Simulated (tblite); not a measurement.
Run report: B2H4O2 (charge −1), geometry relaxation

B2H4O2, charge −1, multiplicity 2, SMILES [BH2-]B(O)O, computed with GFN2-xTB geometry optimisation, gas phase (tblite 0.8.0).

It belongs to a series of runs on one base structure; here: X = H replaced by B(OH)2.

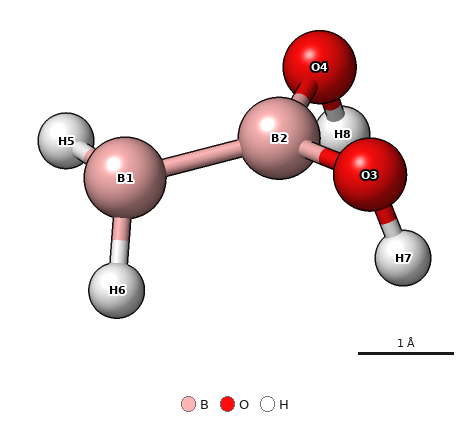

The input geometry (ball-and-stick view, seen at a tilt; atoms are numbered from 1 in the order of the input). Bond lengths as drawn: B–B 1.69 Å, B–H 1.19 Å, B–O 1.45 to 1.46 Å and H–O 0.99 to 1.00 Å.

**Input**
```
{"job": {"kind": "relax", "xc": "GFN2-xTB", "basis": "xTB"}, "charge": -1, "multiplicity": 2}
B      1.377600    -0.242500    -0.050800
B     -0.229000     0.094000    -0.433100
O     -1.065500    -0.964100    -0.974400
O     -0.762700     1.439900    -0.229500
H      1.894200     0.740100     0.380600
H      1.408700    -1.099900     0.770700
H     -1.493900    -1.384100    -0.192200
H     -1.120500     1.426000     0.704200
```

The first line tells a small driver script what to run in tblite; the rest is the geometry in Å.

Run as:
```bash
OMP_NUM_THREADS=1 python <driver script> task.json out
```

**The program's output**
```
step      E/eV     max force
  0    -347.42355    3.157
  1    -347.72591    1.818
  2    -347.84145    1.454
  3    -347.94559    1.465
  4    -348.08767    0.959
  5    -348.11988    0.853
  6    -348.16653    0.817
  7    -348.19990    0.659
  8    -348.22089    0.469
  9    -348.23737    0.446
 10    -348.25227    0.456
 11    -348.26676    0.490
 12    -348.28480    0.557
 13    -348.30607    0.638
 14    -348.33040    0.641
 15    -348.34857    0.419
 16    -348.35793    0.314
 17    -348.36572    0.344
 18    -348.37257    0.397
 19    -348.38096    0.389
 20    -348.39174    0.356
 21    -348.41548    0.862
 22    -348.43176    0.860
 23    -348.46172    2.118
 24    -348.47332    1.127
 25    -348.51792    0.570
 26    -348.53073    0.838
 27    -348.54960    0.796
 28    -348.56629    0.291
 29    -348.57673    0.578
 30    -348.58499    0.395
 31    -348.59054    0.282
 32    -348.59779    0.343
 33    -348.60531    0.162
 34    -348.61103    0.136
 35    -348.61213    0.133
 36    -348.61351    0.114
 37    -348.61450    0.117
 38    -348.61642    0.206
 39    -348.61875    0.236
 40    -348.62116    0.182
 41    -348.62269    0.126
 42    -348.62356    0.091
 43    -348.62420    0.091
 44    -348.62508    0.112
 45    -348.62619    0.102
 46    -348.62725    0.083
 47    -348.62811    0.094
 48    -348.62904    0.107
 49    -348.63077    0.175
 50    -348.63398    0.309
 51    -348.63932    0.381
 52    -348.64957    0.436
 53    -348.65655    0.620
 54    -348.53311    2.974
 55    -348.67308    0.298
 56    -348.68028    0.285
 57    -348.68042    1.939
 58    -348.71564    0.325
 59    -348.73286    0.222
 60    -348.65532    2.671
 61    -348.75123    0.199
 62    -348.75946    0.237
 63    -348.76713    0.858
 64    -348.77330    0.323
 65    -348.77713    0.187
 66    -348.78863    0.156
 67    -348.79553    0.150
 68    -348.80075    0.155
 69    -348.80381    0.148
 70    -348.80651    0.244
 71    -348.80834    0.116
 72    -348.81049    0.215
 73    -348.81302    0.187
 74    -348.81688    0.251
 75    -348.81920    0.129
 76    -348.82020    0.088
 77    -348.82043    0.084
 78    -348.82056    0.063
 79    -348.82068    0.037
 80    -348.82071    0.038
 81    -348.82081    0.033
 82    -348.82092    0.034
 83    -348.82103    0.024
 84    -348.82107    0.011
 85    -348.82108    0.003
```

**Trajectory as extended XYZ (Å, eV, eV/Å), 26 of the 86 frames kept, from step=0 to step=85**
```
8
Properties=species:S:1:pos:R:3:forces:R:3 step=0 energy=-347.42355
B     1.3776   -0.2425   -0.0508   -2.5240   1.0680   0.4890
B    -0.2290    0.0940   -0.4331    3.0880  -0.5320  -0.3880
O    -1.0655   -0.9641   -0.9744   -1.6180  -0.6030   1.1200
O    -0.7627    1.4399   -0.2295   -1.4090   0.0690   1.5520
H     1.8942    0.7401    0.3806    0.9180   0.3440   0.0290
H     1.4087   -1.0999    0.7707    0.7150  -0.9640  -0.0380
H    -1.4939   -1.3841   -0.1922    0.3100   0.3880  -1.1030
H    -1.1205    1.4260    0.7042    0.5190   0.2300  -1.6600
8
Properties=species:S:1:pos:R:3:forces:R:3 step=3 energy=-347.94559
B     1.2838   -0.1892    0.0189    0.6900   0.0180   1.2920
B    -0.1441    0.0795   -0.4690   -1.3220   0.2720  -0.4110
O    -1.1122   -0.9546   -0.9559   -0.0750   0.2250  -0.0050
O    -0.8036    1.4254   -0.2241   -0.1530  -0.1750  -0.3860
H     1.9476    0.7526    0.3776    0.4150   0.0050  -0.0170
H     1.4563   -1.1514    0.7506    0.5070  -0.2950  -0.4600
H    -1.5028   -1.3868   -0.2018   -0.0920  -0.0150   0.0780
H    -1.1158    1.4339    0.6791    0.0300  -0.0350  -0.0910
8
Properties=species:S:1:pos:R:3:forces:R:3 step=7 energy=-348.19990
B     1.2421   -0.1519    0.2190   -0.3880   0.1350  -0.4100
B    -0.1929    0.0988   -0.4618    0.3000  -0.1370   0.5700
O    -1.1707   -0.9316   -0.9601    0.2020   0.1440  -0.0110
O    -0.8861    1.4203   -0.2994   -0.1300   0.0010  -0.1630
H     2.0508    0.7522    0.3896   -0.1490  -0.2330   0.1710
H     1.5872   -1.2270    0.6557    0.2240  -0.0560  -0.1270
H    -1.5189   -1.3857   -0.1982   -0.0330  -0.0930   0.0500
H    -1.1025    1.4343    0.6307   -0.0250   0.2380  -0.0810
8
Properties=species:S:1:pos:R:3:forces:R:3 step=10 energy=-348.25227
B     1.2267   -0.1550    0.2188    0.1740  -0.0980   0.1230
B    -0.2114    0.0971   -0.3811   -0.1210  -0.0110  -0.2900
O    -1.1565   -0.9227   -0.9538    0.1340   0.0250   0.2420
O    -0.9194    1.4256   -0.3342    0.0730  -0.2090   0.0790
H     2.0469    0.7220    0.4187   -0.1220   0.0020   0.1120
H     1.6402   -1.2353    0.6093    0.0130  -0.0180  -0.2120
H    -1.5179   -1.3888   -0.2031   -0.0420  -0.1340  -0.0720
H    -1.0995    1.4665    0.6008   -0.1090   0.4420   0.0180
8
Properties=species:S:1:pos:R:3:forces:R:3 step=14 energy=-348.33040
B     1.2242   -0.1796    0.2521    0.0500  -0.0470  -0.0100
B    -0.2281    0.0886   -0.3187    0.1570   0.0170   0.1500
O    -1.1149   -0.9220   -0.8976   -0.2740  -0.4630  -0.3480
O    -0.9642    1.3872   -0.3589   -0.0680   0.2470   0.2860
H     2.0166    0.6877    0.5084    0.0950   0.2770   0.1790
H     1.7332   -1.2691    0.4631   -0.1680  -0.0430  -0.1310
H    -1.5347   -1.4441   -0.2201    0.0230  -0.0690   0.1040
H    -1.1229    1.6607    0.5471    0.1850   0.0800  -0.2300
8
Properties=species:S:1:pos:R:3:forces:R:3 step=17 energy=-348.36572
B     1.2352   -0.1944    0.2657   -0.1780   0.2830  -0.0790
B    -0.2344    0.0832   -0.2829   -0.1090  -0.1170  -0.0090
O    -1.1140   -0.9652   -0.9010    0.0470   0.0280  -0.0020
O    -0.9842    1.3812   -0.3491    0.0030  -0.2120  -0.1400
H     2.0052    0.6983    0.5739   -0.0290  -0.0190   0.1190
H     1.7544   -1.2859    0.3758   -0.0810  -0.0050  -0.0450
H    -1.5394   -1.4794   -0.2173    0.0720   0.0300   0.0300
H    -1.1137    1.7716    0.5103    0.2750   0.0110   0.1260
8
Properties=species:S:1:pos:R:3:forces:R:3 step=20 energy=-348.39174
B     1.2252   -0.1666    0.2458    0.0480  -0.1010   0.1720
B    -0.2511    0.0641   -0.2733   -0.1230   0.1040  -0.2550
O    -1.1136   -0.9961   -0.9165    0.1110   0.1700   0.2530
O    -0.9888    1.3598   -0.3407   -0.2690  -0.1340   0.0050
H     1.9924    0.7120    0.6199   -0.1430  -0.0940   0.0060
H     1.7245   -1.2795    0.3431    0.0050   0.1490  -0.0420
H    -1.5261   -1.4879   -0.2074    0.0310  -0.0040  -0.0810
H    -1.0535    1.8036    0.5045    0.3390  -0.0900  -0.0580
8
Properties=species:S:1:pos:R:3:forces:R:3 step=24 energy=-348.47332
B     1.1850   -0.1579    0.2898   -0.4200   0.5620  -0.3000
B    -0.2710    0.0793   -0.3143    0.0080  -0.1030   0.2930
O    -1.0946   -0.9994   -0.8916   -0.0750  -0.2050  -0.3910
O    -1.1053    1.3140   -0.3107   -0.1980  -0.6510  -0.5610
H     1.9360    0.7070    0.7056   -0.0420   0.0760   0.1110
H     1.7028   -1.2245    0.2604    0.2590  -0.4760   0.0670
H    -1.5042   -1.5141   -0.2018    0.0280   0.0270   0.0870
H    -0.8395    1.8050    0.4381    0.4400   0.7710   0.6950
8
Properties=species:S:1:pos:R:3:forces:R:3 step=27 energy=-348.54960
B     1.1635   -0.1302    0.2687    0.1310  -0.0170   0.0250
B    -0.2994    0.0627   -0.2858   -0.2010  -0.0760  -0.0700
O    -1.0814   -1.0503   -0.9053   -0.0750   0.1210   0.0840
O    -1.1387    1.2833   -0.2593    0.2930   0.3030   0.6750
H     1.8815    0.7142    0.8058   -0.1440  -0.0960  -0.0770
H     1.6968   -1.2188    0.1709    0.1620   0.0720   0.1210
H    -1.4868   -1.5465   -0.1936    0.0530   0.0840  -0.1360
H    -0.7264    1.8951    0.3739   -0.2190  -0.3910  -0.6210
8
Properties=species:S:1:pos:R:3:forces:R:3 step=31 energy=-348.59054
B     1.1514   -0.1327    0.2531    0.0040  -0.0780   0.0090
B    -0.3223    0.0586   -0.2815    0.1140  -0.1430   0.0800
O    -1.0794   -1.0496   -0.9094   -0.2430   0.1110  -0.0910
O    -1.1663    1.2664   -0.1614   -0.0560  -0.1830  -0.0250
H     1.8008    0.7018    0.8545    0.0800   0.1060   0.0130
H     1.7356   -1.1976    0.1467    0.0660   0.0970   0.0580
H    -1.4741   -1.5612   -0.2071   -0.0330   0.0070  -0.0440
H    -0.6367    1.9238    0.2806    0.0670   0.0830   0.0000
8
Properties=species:S:1:pos:R:3:forces:R:3 step=34 energy=-348.61103
B     1.1545   -0.1485    0.2674    0.0080   0.0430  -0.0040
B    -0.3241    0.0310   -0.2697   -0.0060   0.0770   0.0600
O    -1.1366   -1.0185   -0.9320   -0.0270   0.0130   0.0750
O    -1.1678    1.2365   -0.1154    0.0430  -0.1000  -0.0700
H     1.7939    0.7166    0.8587   -0.0620   0.0000  -0.0560
H     1.7862   -1.1815    0.1609    0.0320   0.0090   0.0240
H    -1.4794   -1.5599   -0.2255   -0.0630  -0.0830  -0.0880
H    -0.6176    1.9337    0.2312    0.0750   0.0400   0.0580
8
Properties=species:S:1:pos:R:3:forces:R:3 step=37 energy=-348.61450
B     1.1582   -0.1506    0.2671    0.0000   0.0080   0.0050
B    -0.3221    0.0305   -0.2586   -0.0250  -0.0630  -0.0070
O    -1.1477   -1.0065   -0.9268   -0.0010  -0.0230  -0.0080
O    -1.1593    1.2286   -0.1167   -0.0020   0.1170  -0.0010
H     1.7898    0.7185    0.8490   -0.0030   0.0750  -0.0040
H     1.7996   -1.1774    0.1695    0.0180  -0.0220   0.0040
H    -1.4899   -1.5694   -0.2382   -0.0420  -0.0840  -0.0240
H    -0.6196    1.9357    0.2303    0.0550  -0.0080   0.0360
8
Properties=species:S:1:pos:R:3:forces:R:3 step=41 energy=-348.62269
B     1.1573   -0.1382    0.2638   -0.0820  -0.0910   0.0290
B    -0.3350    0.0137   -0.2476   -0.0520  -0.0190  -0.0110
O    -1.1825   -1.0020   -0.9228    0.0140   0.0010  -0.0040
O    -1.1361    1.2420   -0.1108    0.0520   0.0570   0.0120
H     1.7698    0.7610    0.8274   -0.0210   0.0090  -0.0430
H     1.8116   -1.1623    0.1986    0.0280   0.0250   0.0020
H    -1.5194   -1.6190   -0.2769    0.0750   0.0230   0.0090
H    -0.5567    1.9142    0.2439   -0.0140  -0.0050   0.0070
8
Properties=species:S:1:pos:R:3:forces:R:3 step=44 energy=-348.62508
B     1.1455   -0.1484    0.2707   -0.0060   0.0320   0.0400
B    -0.3461    0.0079   -0.2438    0.0280   0.0380   0.0190
O    -1.1925   -0.9970   -0.9256   -0.0430   0.0060  -0.0250
O    -1.1316    1.2499   -0.1042    0.0050  -0.0890  -0.0550
H     1.7583    0.7692    0.8163   -0.0660  -0.0350  -0.0480
H     1.8258   -1.1546    0.2063   -0.0250  -0.0120  -0.0100
H    -1.5147   -1.6263   -0.2854    0.0580  -0.0240   0.0210
H    -0.5357    1.9087    0.2412    0.0480   0.0840   0.0570
8
Properties=species:S:1:pos:R:3:forces:R:3 step=48 energy=-348.62904
B     1.1275   -0.1556    0.2861    0.0310  -0.0200  -0.0610
B    -0.3549    0.0028   -0.2403   -0.0210  -0.0070  -0.0270
O    -1.2200   -0.9893   -0.9273   -0.0550   0.0600   0.0700
O    -1.1029    1.2623   -0.1176   -0.0200   0.0850   0.0080
H     1.7343    0.7870    0.7755    0.0110   0.0330   0.0590
H     1.8237   -1.1481    0.2255   -0.0050  -0.0730   0.0170
H    -1.4927   -1.6516   -0.2962    0.0990  -0.0240  -0.0220
H    -0.5059    1.9020    0.2697   -0.0400  -0.0540  -0.0430
8
Properties=species:S:1:pos:R:3:forces:R:3 step=51 energy=-348.63932
B     1.1188   -0.1644    0.2841   -0.2260  -0.1820  -0.1610
B    -0.3620    0.0025   -0.2471   -0.1520   0.1880  -0.0500
O    -1.2784   -0.9582   -0.9067   -0.0320  -0.1040   0.2950
O    -1.0721    1.2912   -0.1483    0.1820   0.1890   0.1730
H     1.6872    0.8059    0.7382    0.2400   0.0370   0.1450
H     1.7977   -1.1764    0.2497    0.0340   0.0650   0.0650
H    -1.3976   -1.6937   -0.3041    0.1320   0.0420  -0.2240
H    -0.4845    1.9025    0.3097   -0.1780  -0.2350  -0.2420
8
Properties=species:S:1:pos:R:3:forces:R:3 step=54 energy=-348.53311
B     1.0734   -0.1997    0.2127   -0.0880   0.2630   0.3240
B    -0.4117    0.0616   -0.2833   -0.1320   0.1170   0.0520
O    -1.3950   -0.8913   -0.7832    0.7940  -2.5600   1.2880
O    -1.0687    1.3802   -0.1820    0.3820  -0.2030   0.0880
H     1.5855    0.8031    0.7643    0.3420  -0.4760  -0.1260
H     1.7346   -1.2645    0.2782   -0.2820   0.5610  -0.0440
H    -1.0833   -1.7699   -0.3413   -0.9110   2.1120  -1.4520
H    -0.4259    1.8900    0.3101   -0.1050   0.1860  -0.1290
8
Properties=species:S:1:pos:R:3:forces:R:3 step=58 energy=-348.71564
B     1.0757   -0.1807    0.2578    0.0460   0.0850   0.1300
B    -0.4080    0.0438   -0.2510    0.0420  -0.1770   0.0490
O    -1.3662   -0.9299   -0.8033   -0.1070   0.2220   0.0370
O    -1.0659    1.3429   -0.1772   -0.0620   0.1060   0.0220
H     1.6676    0.7764    0.7715    0.0860  -0.1460  -0.0560
H     1.7611   -1.2021    0.2532   -0.1660   0.1190  -0.0110
H    -1.2009   -1.7537   -0.3611    0.1560  -0.2740  -0.0780
H    -0.4544    1.9127    0.2856    0.0050   0.0640  -0.0930
8
Properties=species:S:1:pos:R:3:forces:R:3 step=61 energy=-348.75123
B     1.0639   -0.1775    0.2645    0.0260   0.0270   0.0990
B    -0.4229    0.0549   -0.2373    0.0610  -0.1200   0.0990
O    -1.3918   -0.9297   -0.7445    0.0000   0.0160   0.1200
O    -1.0738    1.3630   -0.1974   -0.0100   0.0920   0.0750
H     1.6880    0.7366    0.8016    0.0400   0.0010  -0.0660
H     1.7387   -1.2013    0.2282   -0.1640   0.0000  -0.0140
H    -1.1294   -1.7803   -0.3974    0.0910   0.0040  -0.1770
H    -0.4637    1.9437    0.2578   -0.0440  -0.0210  -0.1360
8
Properties=species:S:1:pos:R:3:forces:R:3 step=65 energy=-348.77713
B     1.0559   -0.1715    0.2787   -0.0050  -0.0320   0.0600
B    -0.4346    0.0678   -0.2089    0.0060   0.0420   0.1070
O    -1.4004   -0.9361   -0.6747    0.0890  -0.0440   0.0750
O    -1.0991    1.3785   -0.2111    0.0180  -0.0460   0.0730
H     1.7229    0.6808    0.8515   -0.0020   0.1250  -0.0840
H     1.6981   -1.2072    0.1812   -0.1130  -0.1100   0.0060
H    -1.0445   -1.7936   -0.4408    0.0260   0.1120  -0.1470
H    -0.4893    1.9908    0.1996   -0.0180  -0.0480  -0.0900
8
Properties=species:S:1:pos:R:3:forces:R:3 step=68 energy=-348.80075
B     1.0382   -0.1704    0.3209    0.0090  -0.0150  -0.0230
B    -0.4522    0.0780   -0.1437   -0.0330  -0.0190  -0.0160
O    -1.3940   -0.9420   -0.6098   -0.0390   0.0780  -0.0330
O    -1.1229    1.3759   -0.1880   -0.1130  -0.0350   0.0180
H     1.7492    0.6695    0.8580    0.0210   0.0470  -0.0700
H     1.6225   -1.2295    0.1603    0.0410  -0.1100   0.1010
H    -0.9525   -1.7836   -0.5324    0.0650  -0.0490  -0.0210
H    -0.4792    2.0117    0.1103    0.0490   0.1030   0.0450
8
Properties=species:S:1:pos:R:3:forces:R:3 step=71 energy=-348.80834
B     1.0347   -0.1795    0.3284   -0.0040   0.0330  -0.0490
B    -0.4577    0.0628   -0.1340   -0.0160   0.0180  -0.0190
O    -1.4088   -0.9332   -0.6229    0.0310  -0.1090   0.0030
O    -1.1124    1.3688   -0.1514   -0.0720   0.0100  -0.0170
H     1.7281    0.7210    0.7978    0.0540  -0.0920  -0.0460
H     1.6301   -1.2432    0.2200    0.0330   0.0020   0.1000
H    -0.9650   -1.7789   -0.5739   -0.0290   0.0450  -0.0280
H    -0.4399    1.9916    0.1114    0.0040   0.0930   0.0570
8
Properties=species:S:1:pos:R:3:forces:R:3 step=75 energy=-348.81920
B     1.0415   -0.1808    0.3095    0.0100  -0.0100   0.0080
B    -0.4508    0.0720   -0.1513   -0.0300   0.0200   0.0060
O    -1.4072   -0.9330   -0.6176    0.0490  -0.0470  -0.0110
O    -1.1168    1.3752   -0.1743    0.0630   0.0870   0.0720
H     1.7737    0.7109    0.7210    0.0320   0.0060  -0.0050
H     1.6051   -1.2694    0.3062   -0.0290   0.0020   0.0040
H    -0.9505   -1.7721   -0.5907   -0.0210   0.0180  -0.0100
H    -0.4860    2.0068    0.1727   -0.0740  -0.0750  -0.0640
8
Properties=species:S:1:pos:R:3:forces:R:3 step=78 energy=-348.82056
B     1.0399   -0.1800    0.3146   -0.0010   0.0090   0.0030
B    -0.4543    0.0770   -0.1414    0.0180  -0.0100   0.0070
O    -1.4010   -0.9365   -0.6082   -0.0200   0.0420  -0.0270
O    -1.1269    1.3754   -0.1662   -0.0040   0.0330   0.0230
H     1.7903    0.7040    0.7146    0.0040  -0.0140  -0.0100
H     1.5842   -1.2783    0.3143   -0.0070   0.0060   0.0030
H    -0.9297   -1.7658   -0.6095    0.0220  -0.0580   0.0130
H    -0.4935    2.0136    0.1571   -0.0130  -0.0090  -0.0120
8
Properties=species:S:1:pos:R:3:forces:R:3 step=82 energy=-348.82092
B     1.0401   -0.1792    0.3136    0.0090  -0.0070   0.0060
B    -0.4534    0.0783   -0.1422   -0.0250  -0.0030   0.0020
O    -1.3976   -0.9360   -0.6164    0.0090   0.0230  -0.0060
O    -1.1318    1.3758   -0.1568   -0.0150  -0.0270  -0.0130
H     1.7949    0.7005    0.7093    0.0080   0.0160   0.0010
H     1.5817   -1.2784    0.3203   -0.0110  -0.0070  -0.0090
H    -0.9284   -1.7675   -0.6081    0.0060  -0.0140   0.0080
H    -0.4964    2.0159    0.1557    0.0180   0.0200   0.0110
8
Properties=species:S:1:pos:R:3:forces:R:3 step=85 energy=-348.82108
B     1.0401   -0.1787    0.3146    0.0010   0.0000   0.0000
B    -0.4532    0.0800   -0.1422   -0.0010  -0.0030   0.0000
O    -1.3925   -0.9354   -0.6215   -0.0010   0.0000   0.0000
O    -1.1339    1.3757   -0.1582   -0.0010   0.0010  -0.0010
H     1.7983    0.6989    0.7109    0.0000   0.0000   0.0000
H     1.5766   -1.2806    0.3145    0.0000   0.0000   0.0000
H    -0.9251   -1.7681   -0.6006    0.0010   0.0010   0.0000
H    -0.5012    2.0176    0.1578    0.0010   0.0010   0.0000
```

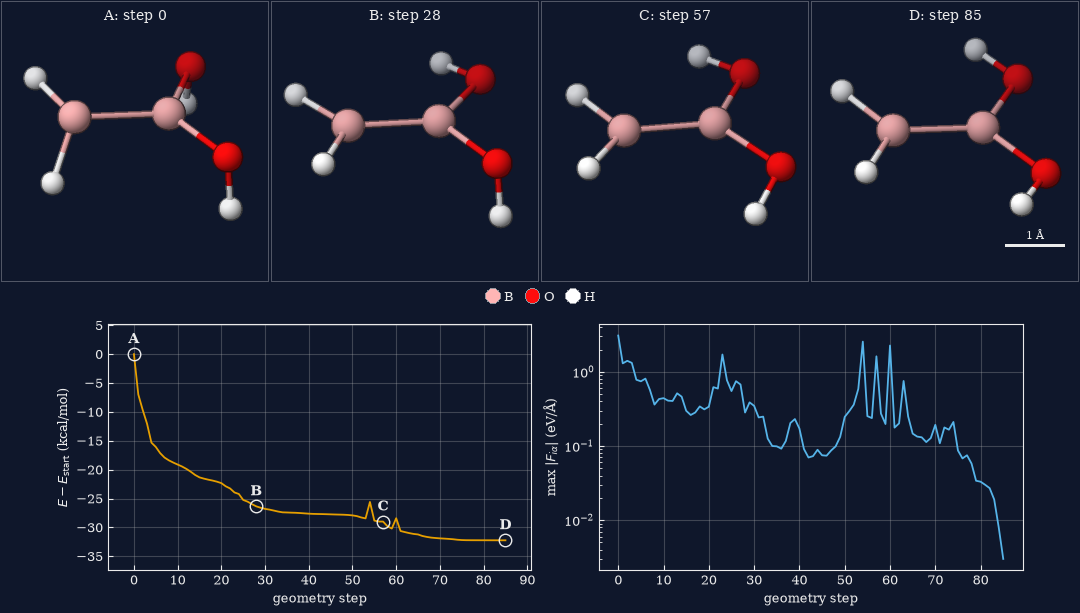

Frames of the relaxation (ball-and-stick view, seen at a tilt) above the curves, on which the letters mark them (steps are counted from 0).

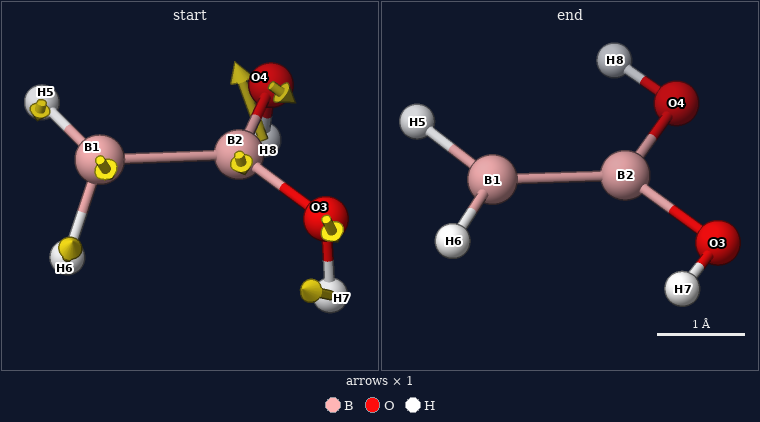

Before (left) and after (right) the relaxation, at one scale (ball-and-stick view, seen at a tilt). The yellow arrows give the displacements, at true length. Over 85 geometry steps the energy falls by 32.2 kcal/mol. Largest force component: 3.1 eV/Å at the start, 0.003 eV/Å at the end. The largest move after the best rigid fit is that of H8, 1.00 Å. Largest moves by element: H 1.00 Å, O 0.51 Å, B 0.48 Å. Distances before and after: B1–B2 1.685 → 1.583 Å, O4–H8 1.000 → 0.955 Å, B1–H5 1.191 → 1.226 Å, O3–H7 0.986 → 0.955 Å. Among the angles that change: B2–B1–H5 109.3° → 124.0°, O3–B2–O4 120.8° → 108.2°, B1–B2–O3 119.2° → 125.9°. (Atoms are counted from 1 in the order of the input.)

**Key numbers**

| quantity | value |
| --- | --- |
| outcome | converged |
| total energy | −348.8211 eV |
| hardware | 1 CPU thread, shared host |
| wall time | 0.67 s |
| peak memory | 0.18 GiB |

Hardware used: one thread of Intel Xeon at 2.5 GHz. The machine was shared with other jobs.
